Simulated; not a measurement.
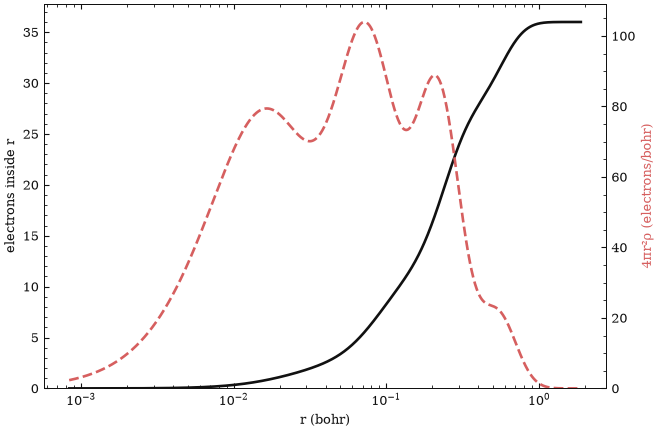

**Figure 1.** The number of electrons inside radius r (solid) and the radial density 4πr²ρ (dashed). The count levels off at 36 electrons. Half of them lie within 0.220 bohr, 90 % within 0.598 bohr and 99 % within 0.906 bohr. The radial density has minima at 0.0316 and 0.135 bohr, where the count stands at 2.0 and 11.1; these part the shells that the density resolves.

## Nd²⁴⁺: atomic calculation

System: the neodymium ion Nd²⁴⁺ in the configuration [Kr].
Method: scalar-relativistic Kohn-Sham, LDA (Slater exchange, VWN5 correlation), spin-polarised, spherical densities, finite nucleus (the in-house radial solver).

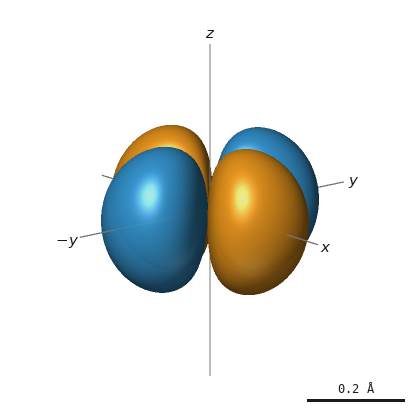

**Figure 2.** The 3d(x²−y²) orbital. The radial function comes from the spherical calculation and is multiplied by a real spherical harmonic; the overall sign is chosen so that the largest lobe of P(r) is positive; at the scalar-relativistic level it is the large component. The surface of constant |ψ| that holds about 95 % of the electron is drawn, orange where ψ is positive and blue where it is negative. It has two nodal planes at 45° to x and y and no radial node. The maximum of P² lies at 0.194 bohr, ⟨r⟩ = 0.238 bohr, 90 % of the charge lies within 0.370 bohr, and the eigenvalue is −1679 eV, with 10 electrons in the shell.

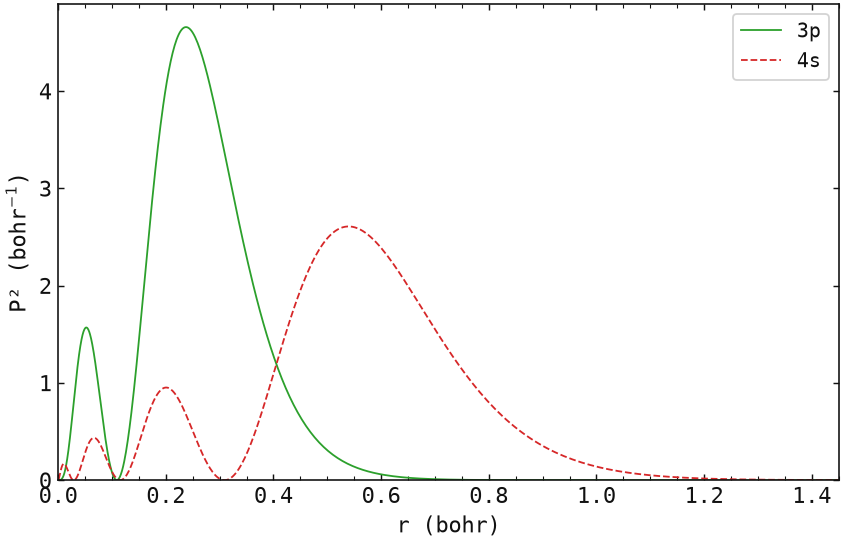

**Figure 3.** The radial probability densities P² of 3p and 4s. 3p: outer maximum at 0.237 bohr, ⟨r⟩ = 0.262 bohr, 1 node, eigenvalue −1999 eV; 4s: outer maximum at 0.540 bohr, ⟨r⟩ = 0.558 bohr, 3 nodes, eigenvalue −934.7 eV.

These pictures come from the run below.

## The input
```
Z 60
configuration [Kr] 5s0 4d0 5p0 4f0
relativity scalar-relativistic
functional lda,vwn5
spin polarised
nucleus finite rms 4.9123 fm
c 137.035999084
```

Energies in input and log are in hartree, lengths in bohr (the nuclear radius in fm).

## Log
```
1s      1   1.0000       -1620.56916395
2s      1   1.0000        -285.03909253
2p      1   3.0000        -257.87837698
3s      1   1.0000         -82.01956598
3p      1   3.0000         -73.44724769
3d      1   5.0000         -61.69972661
4s      1   1.0000         -34.34961258
4p      1   3.0000         -31.25527312
5s      1   0.0000         -18.68455087
4d      1   0.0000         -26.92296276
5p      1   0.0000         -17.32615657
4f      1   0.0000         -22.31046428
1s      2   1.0000       -1620.56916395
2s      2   1.0000        -285.03909253
2p      2   3.0000        -257.87837698
3s      2   1.0000         -82.01956598
3p      2   3.0000         -73.44724769
3d      2   5.0000         -61.69972661
4s      2   1.0000         -34.34961258
4p      2   3.0000         -31.25527312
5s      2   0.0000         -18.68455087
4d      2   0.0000         -26.92296276
5p      2   0.0000         -17.32615657
4f      2   0.0000         -22.31046428
Etot -9358.17692260585
Ekin 9974.275528120224
Encl -21727.86853287367
Eh 2583.3417990705266
Exc -187.92571692293131
err 5.866997237933888e-10
it 14
```

## Orbitals

| orbital | occupation | energy (eV) | ⟨r⟩ (bohr) | outer maximum (bohr) |
| --- | --- | --- | --- | --- |
| 1s up | 1 | −44097.9 | 0.02365 | 0.0151 |
| 1s down | 1 | −44097.9 | 0.02365 | 0.0151 |
| 2s up | 1 | −7756.3 | 0.1010 | 0.0856 |
| 2s down | 1 | −7756.3 | 0.1010 | 0.0856 |
| 2p up | 3 | −7017.2 | 0.08875 | 0.0689 |
| 2p down | 3 | −7017.2 | 0.08875 | 0.0689 |
| 3s up | 1 | −2231.9 | 0.2644 | 0.243 |
| 3s down | 1 | −2231.9 | 0.2644 | 0.243 |
| 3p up | 3 | −1998.6 | 0.2619 | 0.237 |
| 3p down | 3 | −1998.6 | 0.2619 | 0.237 |
| 3d up | 5 | −1678.9 | 0.2380 | 0.194 |
| 3d down | 5 | −1678.9 | 0.2380 | 0.194 |
| 4s up | 1 | −934.701 | 0.5578 | 0.540 |
| 4s down | 1 | −934.701 | 0.5578 | 0.540 |
| 4p up | 3 | −850.499 | 0.5745 | 0.555 |
| 4p down | 3 | −850.499 | 0.5745 | 0.555 |
| 4d up | 0 | −732.611 | 0.5854 | 0.558 |
| 4d down | 0 | −732.611 | 0.5854 | 0.558 |
| 4f up | 0 | −607.099 | 0.5711 | 0.493 |
| 4f down | 0 | −607.099 | 0.5711 | 0.493 |
| 5s up | 0 | −508.433 | 0.9847 | 1.00 |
| 5s down | 0 | −508.433 | 0.9847 | 1.00 |
| 5p up | 0 | −471.469 | 1.022 | 1.04 |
| 5p down | 0 | −471.469 | 1.022 | 1.04 |

## Key numbers

- outcome: converged
- total energy: −9358.1769 hartree
- kinetic energy: 9974.2755 hartree
- electron–nucleus energy: −21727.8685 hartree
- Hartree energy: 2583.3418 hartree
- exchange–correlation energy: −187.925717 hartree
- radius at density 0.001 e/bohr³: 1.40 bohr
- SCF iterations: 14
- hardware: 1 CPU thread, shared host
- wall time: 5.4 s
